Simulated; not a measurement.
## Molecular dynamics, with input and output: SnH$_{3}$Cl (part 2 of 2)

SnH$_{3}$Cl; RKS PBE0-D4/def2-SVP. It belongs to a series of runs on one base structure; here: dynamics from the start.

Geometry of the input (Å):
```
Sn 0.0004  0.0000  -0.0505
Cl 0.0001  0.0000  2.3081
H  1.6396  0.0000  -0.5284
H  -0.8191  1.4195  -0.5287
H  -0.8191  -1.4195  -0.5287
```

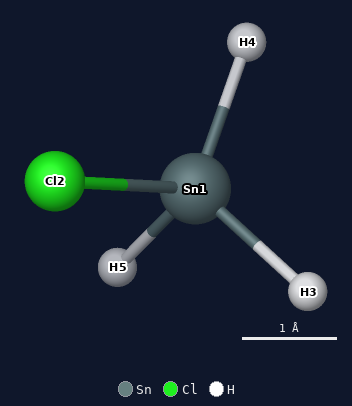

*The geometry at step 154 of the log (ball-and-stick view, seen at an oblique angle; atoms are numbered from 1 in the order of the input).*

## What the program printed, continued
```
md step   123: t =    61.50 fs  T =   113.5 K  F+E_penalty+E_count = -18395.32709224 eV  E_kin = 0.044020 eV  conserved = -18395.28307189 eV  (20 SCF iters)
md step   124: t =    62.00 fs  T =   114.8 K  F+E_penalty+E_count = -18395.32758432 eV  E_kin = 0.044532 eV  conserved = -18395.28305265 eV  (20 SCF iters)
md step   125: t =    62.50 fs  T =   118.0 K  F+E_penalty+E_count = -18395.32879406 eV  E_kin = 0.045756 eV  conserved = -18395.28303791 eV  (20 SCF iters)
md step   126: t =    63.00 fs  T =   123.6 K  F+E_penalty+E_count = -18395.33095716 eV  E_kin = 0.047928 eV  conserved = -18395.28302948 eV  (20 SCF iters)
md step   127: t =    63.50 fs  T =   132.0 K  F+E_penalty+E_count = -18395.33420882 eV  E_kin = 0.051180 eV  conserved = -18395.28302842 eV  (19 SCF iters)
md step   128: t =    64.00 fs  T =   143.2 K  F+E_penalty+E_count = -18395.33856586 eV  E_kin = 0.055531 eV  conserved = -18395.28303519 eV  (19 SCF iters)
md step   129: t =    64.50 fs  T =   157.0 K  F+E_penalty+E_count = -18395.34392075 eV  E_kin = 0.060871 eV  conserved = -18395.28304928 eV  (20 SCF iters)
md step   130: t =    65.00 fs  T =   172.7 K  F+E_penalty+E_count = -18395.35004875 eV  E_kin = 0.066979 eV  conserved = -18395.28306952 eV  (20 SCF iters)
md step   131: t =    65.50 fs  T =   189.6 K  F+E_penalty+E_count = -18395.35662700 eV  E_kin = 0.073533 eV  conserved = -18395.28309406 eV  (20 SCF iters)
md step   132: t =    66.00 fs  T =   206.7 K  F+E_penalty+E_count = -18395.36326421 eV  E_kin = 0.080144 eV  conserved = -18395.28312052 eV  (20 SCF iters)
md step   133: t =    66.50 fs  T =   222.8 K  F+E_penalty+E_count = -18395.36953902 eV  E_kin = 0.086393 eV  conserved = -18395.28314618 eV  (26 SCF iters)
md step   134: t =    67.00 fs  T =   236.9 K  F+E_penalty+E_count = -18395.37504375 eV  E_kin = 0.091876 eV  conserved = -18395.28316820 eV  (26 SCF iters)
md step   135: t =    67.50 fs  T =   248.2 K  F+E_penalty+E_count = -18395.37942933 eV  E_kin = 0.096245 eV  conserved = -18395.28318398 eV  (26 SCF iters)
md step   136: t =    68.00 fs  T =   256.0 K  F+E_penalty+E_count = -18395.38244678 eV  E_kin = 0.099255 eV  conserved = -18395.28319145 eV  (26 SCF iters)
md step   137: t =    68.50 fs  T =   259.9 K  F+E_penalty+E_count = -18395.38397930 eV  E_kin = 0.100790 eV  conserved = -18395.28318948 eV  (26 SCF iters)
md step   138: t =    69.00 fs  T =   260.2 K  F+E_penalty+E_count = -18395.38405964 eV  E_kin = 0.100882 eV  conserved = -18395.28317813 eV  (26 SCF iters)
md step   139: t =    69.50 fs  T =   257.1 K  F+E_penalty+E_count = -18395.38286836 eV  E_kin = 0.099710 eV  conserved = -18395.28315885 eV  (21 SCF iters)
md step   140: t =    70.00 fs  T =   251.6 K  F+E_penalty+E_count = -18395.38071046 eV  E_kin = 0.097576 eV  conserved = -18395.28313439 eV  (26 SCF iters)
md step   141: t =    70.50 fs  T =   244.6 K  F+E_penalty+E_count = -18395.37797174 eV  E_kin = 0.094863 eV  conserved = -18395.28310849 eV  (20 SCF iters)
md step   142: t =    71.00 fs  T =   237.2 K  F+E_penalty+E_count = -18395.37505992 eV  E_kin = 0.091975 eV  conserved = -18395.28308524 eV  (20 SCF iters)
md step   143: t =    71.50 fs  T =   230.2 K  F+E_penalty+E_count = -18395.37233994 eV  E_kin = 0.089271 eV  conserved = -18395.28306858 eV  (20 SCF iters)
md step   144: t =    72.00 fs  T =   224.4 K  F+E_penalty+E_count = -18395.37007393 eV  E_kin = 0.087013 eV  conserved = -18395.28306123 eV  (19 SCF iters)
md step   145: t =    72.50 fs  T =   220.0 K  F+E_penalty+E_count = -18395.36837853 eV  E_kin = 0.085314 eV  conserved = -18395.28306427 eV  (19 SCF iters)
md step   146: t =    73.00 fs  T =   217.0 K  F+E_penalty+E_count = -18395.36720747 eV  E_kin = 0.084131 eV  conserved = -18395.28307695 eV  (20 SCF iters)
md step   147: t =    73.50 fs  T =   214.7 K  F+E_penalty+E_count = -18395.36636352 eV  E_kin = 0.083267 eV  conserved = -18395.28309683 eV  (20 SCF iters)
md step   148: t =    74.00 fs  T =   212.5 K  F+E_penalty+E_count = -18395.36553684 eV  E_kin = 0.082417 eV  conserved = -18395.28312009 eV  (20 SCF iters)
md step   149: t =    74.50 fs  T =   209.4 K  F+E_penalty+E_count = -18395.36436281 eV  E_kin = 0.081220 eV  conserved = -18395.28314262 eV  (20 SCF iters)
md step   150: t =    75.00 fs  T =   204.6 K  F+E_penalty+E_count = -18395.36248689 eV  E_kin = 0.079326 eV  conserved = -18395.28316055 eV  (26 SCF iters)
md step   151: t =    75.50 fs  T =   197.2 K  F+E_penalty+E_count = -18395.35962544 eV  E_kin = 0.076454 eV  conserved = -18395.28317095 eV  (26 SCF iters)
md step   152: t =    76.00 fs  T =   186.8 K  F+E_penalty+E_count = -18395.35561235 eV  E_kin = 0.072440 eV  conserved = -18395.28317217 eV  (26 SCF iters)
md step   153: t =    76.50 fs  T =   173.5 K  F+E_penalty+E_count = -18395.35042534 eV  E_kin = 0.067261 eV  conserved = -18395.28316401 eV  (26 SCF iters)
md step   154: t =    77.00 fs  T =   157.4 K  F+E_penalty+E_count = -18395.34419021 eV  E_kin = 0.061043 eV  conserved = -18395.28314753 eV  (26 SCF iters)
md step   155: t =    77.50 fs  T =   139.4 K  F+E_penalty+E_count = -18395.33716479 eV  E_kin = 0.054040 eV  conserved = -18395.28312479 eV  (26 SCF iters)
md step   156: t =    78.00 fs  T =   120.2 K  F+E_penalty+E_count = -18395.32970714 eV  E_kin = 0.046609 eV  conserved = -18395.28309842 eV  (20 SCF iters)
md step   157: t =    78.50 fs  T =   101.0 K  F+E_penalty+E_count = -18395.32223389 eV  E_kin = 0.039163 eV  conserved = -18395.28307132 eV  (20 SCF iters)
md step   158: t =    79.00 fs  T =    82.9 K  F+E_penalty+E_count = -18395.31517448 eV  E_kin = 0.032128 eV  conserved = -18395.28304627 eV  (22 SCF iters)
md step   159: t =    79.50 fs  T =    66.8 K  F+E_penalty+E_count = -18395.30892683 eV  E_kin = 0.025901 eV  conserved = -18395.28302568 eV  (20 SCF iters)
md step   160: t =    80.00 fs  T =    53.7 K  F+E_penalty+E_count = -18395.30381856 eV  E_kin = 0.020807 eV  conserved = -18395.28301140 eV  (17 SCF iters)
md step   161: t =    80.50 fs  T =    44.0 K  F+E_penalty+E_count = -18395.30007721 eV  E_kin = 0.017073 eV  conserved = -18395.28300461 eV  (17 SCF iters)
md step   162: t =    81.00 fs  T =    38.2 K  F+E_penalty+E_count = -18395.29781115 eV  E_kin = 0.014805 eV  conserved = -18395.28300573 eV  (17 SCF iters)
md step   163: t =    81.50 fs  T =    36.1 K  F+E_penalty+E_count = -18395.29700272 eV  E_kin = 0.013988 eV  conserved = -18395.28301444 eV  (17 SCF iters)
md step   164: t =    82.00 fs  T =    37.4 K  F+E_penalty+E_count = -18395.29751368 eV  E_kin = 0.014484 eV  conserved = -18395.28302967 eV  (17 SCF iters)
md step   165: t =    82.50 fs  T =    41.4 K  F+E_penalty+E_count = -18395.29910263 eV  E_kin = 0.016053 eV  conserved = -18395.28304968 eV  (19 SCF iters)
these checks for a lower state are left out or cut short: starts, cluster_reference, orbital_swaps, neighbouring_geometries, increment
702 factors; integrals over basis functions are off by at most 3.7e-4 eV
mean field -18395.23050503 eV, -676.0122523246 hartree, gradient 2.6e-5 eV, S^2 0.000000; 0 other end points of the search recorded, 0 dependent functions left out
the calculation of the forces begins
reference -18395.23053111 eV, -676.0122532833 hartree; 21, 21 occupied and 38, 38 virtual orbitals, 702 factors
702 factors; integrals over basis functions are off by at most 3.7e-4 eV
mean field -18395.23050503 eV, -676.0122523246 hartree, gradient 2.6e-5 eV, S^2 0.000000; 1 other end points of the search recorded, 0 dependent functions left out
the calculation of the forces begins
reference -18395.23053111 eV, -676.0122532833 hartree; 21, 21 occupied and 38, 38 virtual orbitals, 702 factors
md step   166: t =    83.00 fs  T =    47.4 K  F+E_penalty+E_count = -18395.30145325 eV  E_kin = 0.018381 eV  conserved = -18395.28307215 eV  (22 SCF iters)
```

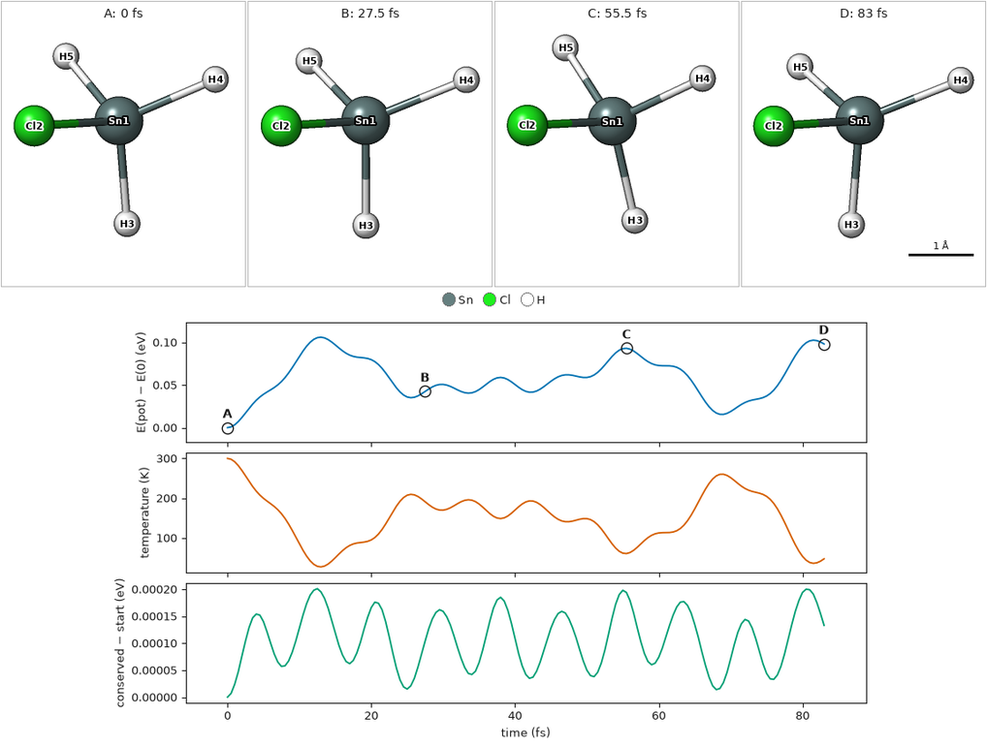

*Frames of the molecular dynamics (ball-and-stick, seen at a tilt) above the curves, on which the letters mark them.*

The trajectory kept here has 167 frames over 83 fs. The temperature starts at 300 K, ranges from 27 to 300 K and averages 146 K over the second half. The potential energy ends 0.098 eV above its first value. The conserved quantity stays within 0.0002 eV. After an unweighted best fit of the last frame on the first, the root-mean-square displacement is 0.11 Å.

```
Total energy: -18395.30147934 eV, -676.0148605826 hartree
Atom 0 at    -0.003201     0.003743    -0.053247 Å, force     0.618811    -0.380993     0.026071 eV/Å
Atom 1 at     0.004926    -0.003125     2.317900 Å, force    -0.185404     0.160320    -0.173069 eV/Å
Atom 2 at     1.684330    -0.192429    -0.383842 Å, force    -0.227203     0.372561    -0.071953 eV/Å
Atom 3 at    -0.800121     1.378030    -0.720502 Å, force     0.137961    -0.196356     0.236780 eV/Å
Atom 4 at    -0.629490    -1.516457    -0.507112 Å, force    -0.344165     0.044467    -0.017830 eV/Å
Dipole moment:    -0.064426     0.079680    -0.539431 e Å
```

## Trajectory as extended XYZ (Å, eV, eV/Å), 19 of the 167 frames kept, from step=0 to step=166
```
5
Properties=species:S:1:pos:R:3:forces:R:3 step=0 time_fs=0.0 energy=-18395.39954 temperature=300.0
Sn    0.0004    0.0000   -0.0505    0.0000   0.0000  -0.0002
Cl    0.0001    0.0000    2.3081    0.0000   0.0000   0.0000
H     1.6396    0.0000   -0.5284    0.0000   0.0000   0.0001
H    -0.8191    1.4195   -0.5287    0.0000   0.0000   0.0001
H    -0.8191   -1.4195   -0.5287    0.0000   0.0000   0.0001
5
Properties=species:S:1:pos:R:3:forces:R:3 step=9 time_fs=4.5 energy=-18395.36364 temperature=207.8
Sn   -0.0003    0.0005   -0.0482   -0.2093  -0.4263   0.0332
Cl    0.0027   -0.0024    2.2996   -0.0871   0.0793   0.1814
H     1.6348    0.0654   -0.4320    0.3660  -0.1395  -0.1834
H    -0.7708    1.3721   -0.6391   -0.2637   0.3881  -0.0231
H    -0.8707   -1.4147   -0.4879    0.1942   0.0983  -0.0080
5
Properties=species:S:1:pos:R:3:forces:R:3 step=18 time_fs=9.0 energy=-18395.32933 temperature=119.2
Sn   -0.0012    0.0006   -0.0459    0.1683   0.2740  -0.3764
Cl    0.0047   -0.0045    2.2921   -0.1556   0.1446   0.3477
H     1.6833    0.1047   -0.3671   -0.1724  -0.2206  -0.1511
H    -0.7632    1.3828   -0.7473    0.0116  -0.1020   0.2835
H    -0.8889   -1.3962   -0.4503    0.1480  -0.0960  -0.1038
5
Properties=species:S:1:pos:R:3:forces:R:3 step=28 time_fs=14.0 energy=-18395.29632 temperature=34.3
Sn   -0.0020    0.0011   -0.0441    0.3815   0.4730  -0.5788
Cl    0.0060   -0.0058    2.2860   -0.1977   0.1859   0.4873
H     1.7029    0.0995   -0.3304   -0.3473  -0.2177  -0.1674
H    -0.7551    1.3768   -0.8051    0.0897  -0.2383   0.4100
H    -0.8768   -1.3975   -0.4318    0.0738  -0.2029  -0.1510
5
Properties=species:S:1:pos:R:3:forces:R:3 step=37 time_fs=18.5 energy=-18395.31738 temperature=88.4
Sn   -0.0020    0.0022   -0.0434    0.0500  -0.4230  -0.3418
Cl    0.0060   -0.0059    2.2833   -0.2033   0.1912   0.5432
H     1.6623    0.0514   -0.3326    0.2347  -0.1366  -0.2465
H    -0.7359    1.3340   -0.7806   -0.2283   0.3168   0.1125
H    -0.8479   -1.4337   -0.4437    0.1469   0.0516  -0.0674
5
Properties=species:S:1:pos:R:3:forces:R:3 step=46 time_fs=23.0 energy=-18395.34727 temperature=165.4
Sn   -0.0020    0.0027   -0.0433    0.1112  -0.6450  -0.3564
Cl    0.0049   -0.0050    2.2835   -0.1659   0.1662   0.5088
H     1.6561   -0.0226   -0.3802    0.2164  -0.0089  -0.1872
H    -0.7553    1.3432   -0.7298   -0.2208   0.3382   0.0513
H    -0.7935   -1.4629   -0.4694    0.0591   0.1495  -0.0165
5
Properties=species:S:1:pos:R:3:forces:R:3 step=55 time_fs=27.5 energy=-18395.35710 temperature=190.8
Sn   -0.0017    0.0023   -0.0438    0.4490   0.0113  -0.6356
Cl    0.0030   -0.0031    2.2866   -0.0995   0.1162   0.4088
H     1.6818   -0.0971   -0.4612   -0.3520   0.1804   0.0275
H    -0.8102    1.4060   -0.6646    0.1809  -0.2901   0.2372
H    -0.7303   -1.4680   -0.4996   -0.1785  -0.0179  -0.0380
5
Properties=species:S:1:pos:R:3:forces:R:3 step=65 time_fs=32.5 energy=-18395.35718 temperature=191.0
Sn   -0.0005    0.0017   -0.0455    0.2738  -0.1163  -0.4591
Cl    0.0002   -0.0004    2.2926   -0.0141   0.0338   0.2790
H     1.6448   -0.1396   -0.5468   -0.1552   0.2803   0.0978
H    -0.8374    1.4221   -0.5457    0.1565  -0.2183   0.0598
H    -0.6986   -1.4740   -0.5401   -0.2611   0.0205   0.0223
5
Properties=species:S:1:pos:R:3:forces:R:3 step=74 time_fs=37.0 energy=-18395.34294 temperature=154.5
Sn    0.0009    0.0010   -0.0478   -0.1388  -0.7483  -0.0543
Cl   -0.0025    0.0023    2.2996    0.0681  -0.0540   0.1646
H     1.5844   -0.1234   -0.6071    0.4268   0.2245  -0.0113
H    -0.8349    1.3995   -0.4269   -0.2003   0.3677  -0.2260
H    -0.7204   -1.4734   -0.5717   -0.1559   0.2102   0.1271
5
Properties=species:S:1:pos:R:3:forces:R:3 step=83 time_fs=41.5 energy=-18395.35703 temperature=190.5
Sn    0.0022   -0.0008   -0.0503   -0.1709  -0.2152  -0.0238
Cl   -0.0047    0.0047    2.3075    0.1394  -0.1270   0.0324
H     1.5899   -0.0634   -0.6650    0.1274   0.1582   0.1155
H    -0.8606    1.4310   -0.3464   -0.0095   0.0686  -0.2264
H    -0.7732   -1.4372   -0.5810   -0.0865   0.1154   0.1023
5
Properties=species:S:1:pos:R:3:forces:R:3 step=92 time_fs=46.0 energy=-18395.33998 temperature=146.8
Sn    0.0033   -0.0029   -0.0528   -0.0669   0.6828  -0.0131
Cl   -0.0062    0.0064    2.3156    0.1827  -0.1713  -0.1085
H     1.6175    0.0257   -0.6997   -0.3526   0.0146   0.2877
H    -0.8867    1.4736   -0.3092    0.2883  -0.4018  -0.1694
H    -0.8436   -1.3814   -0.5718   -0.0514  -0.1244   0.0033
5
Properties=species:S:1:pos:R:3:forces:R:3 step=101 time_fs=50.5 energy=-18395.33984 temperature=146.2
Sn    0.0041   -0.0041   -0.0553   -0.3625   0.5050   0.2821
Cl   -0.0067    0.0072    2.3231    0.1937  -0.1874  -0.2278
H     1.5908    0.1171   -0.6843   -0.0301  -0.1537   0.1407
H    -0.8661    1.4525   -0.3063    0.0624  -0.0627  -0.1995
H    -0.9211   -1.3446   -0.5601    0.1365  -0.1012   0.0046
5
Properties=species:S:1:pos:R:3:forces:R:3 step=111 time_fs=55.5 energy=-18395.30654 temperature=60.7
Sn    0.0043   -0.0045   -0.0575   -0.7013   0.0594   0.6100
Cl   -0.0061    0.0069    2.3300    0.1656  -0.1647  -0.3448
H     1.5638    0.1848   -0.6390    0.4698  -0.2477  -0.0758
H    -0.8346    1.4229   -0.3488   -0.2473   0.3892  -0.2099
H    -0.9747   -1.3252   -0.5454    0.3132  -0.0361   0.0206
5
Properties=species:S:1:pos:R:3:forces:R:3 step=120 time_fs=60.0 energy=-18395.32673 temperature=112.4
Sn    0.0034   -0.0045   -0.0585   -0.3197   0.7976   0.4371
Cl   -0.0045    0.0056    2.3342    0.1134  -0.1138  -0.4378
H     1.6143    0.1956   -0.6060   -0.0764  -0.3102   0.0728
H    -0.8438    1.4555   -0.4264    0.0822  -0.1700  -0.0176
H    -0.9644   -1.3194   -0.5297    0.2005  -0.2036  -0.0545
5
Properties=species:S:1:pos:R:3:forces:R:3 step=129 time_fs=64.5 energy=-18395.34392 temperature=157.0
Sn    0.0020   -0.0033   -0.0588    0.0010   0.9306   0.3130
Cl   -0.0024    0.0038    2.3360    0.0466  -0.0519  -0.4819
H     1.6555    0.1484   -0.5613   -0.3671  -0.2515   0.1146
H    -0.8410    1.4618   -0.5084    0.2188  -0.4075   0.1233
H    -0.9150   -1.3505   -0.5235    0.1007  -0.2199  -0.0690
5
Properties=species:S:1:pos:R:3:forces:R:3 step=138 time_fs=69.0 energy=-18395.38406 temperature=260.2
Sn    0.0005   -0.0008   -0.0585   -0.1033  -0.1436   0.4810
Cl    0.0001    0.0016    2.3352   -0.0297   0.0133  -0.4657
H     1.6393    0.0541   -0.4981    0.1210  -0.0904  -0.0558
H    -0.8041    1.4028   -0.5709   -0.1129   0.1421   0.0083
H    -0.8435   -1.4183   -0.5284    0.1249   0.0787   0.0322
5
Properties=species:S:1:pos:R:3:forces:R:3 step=148 time_fs=74.0 energy=-18395.36554 temperature=212.5
Sn   -0.0013    0.0017   -0.0573    0.1274  -0.7072   0.4853
Cl    0.0025   -0.0007    2.3313   -0.1096   0.0841  -0.4013
H     1.6450   -0.0698   -0.4391    0.2372   0.1046  -0.1138
H    -0.7867    1.3672   -0.6387   -0.2062   0.3346  -0.0299
H    -0.7403   -1.4783   -0.5277   -0.0488   0.1839   0.0597
5
Properties=species:S:1:pos:R:3:forces:R:3 step=157 time_fs=78.5 energy=-18395.32223 temperature=101.0
Sn   -0.0027    0.0030   -0.0554    0.6006  -0.2060   0.1174
Cl    0.0042   -0.0023    2.3254   -0.1602   0.1346  -0.3091
H     1.6882   -0.1604   -0.4072   -0.3007   0.3160  -0.0331
H    -0.8056    1.3906   -0.7005    0.1633  -0.2454   0.2415
H    -0.6574   -1.4996   -0.5165   -0.3030   0.0008  -0.0166
5
Properties=species:S:1:pos:R:3:forces:R:3 step=166 time_fs=83.0 energy=-18395.30145 temperature=47.4
Sn   -0.0032    0.0037   -0.0532    0.6188  -0.3810   0.0261
Cl    0.0049   -0.0031    2.3179   -0.1854   0.1603  -0.1731
H     1.6843   -0.1924   -0.3838   -0.2272   0.3726  -0.0720
H    -0.8001    1.3780   -0.7205    0.1380  -0.1964   0.2368
H    -0.6295   -1.5165   -0.5071   -0.3442   0.0445  -0.0178
```

## Summary

| quantity | value |
| --- | --- |
| outcome | finished |
| mean temperature over the second half | 146 K |
| trajectory | 166 steps, 83 fs |
| ensemble | nve |
| temperature in the input | 300.0 K |
| time step | 0.5 fs |
| potential energy (last step) | −18395.3015 eV |
| mean-field energy (last step) | −18395.2305 eV |
| largest force (length of the vector) (last step) | 0.727 eV/Å |
| hardware | 1 thread of Arm Neoverse V2, 24 GiB of memory available, shared host |
| wall time | 4.4 min |
| peak memory | 0.12 GiB |

## Remarks

So short a trajectory is not equilibrated.
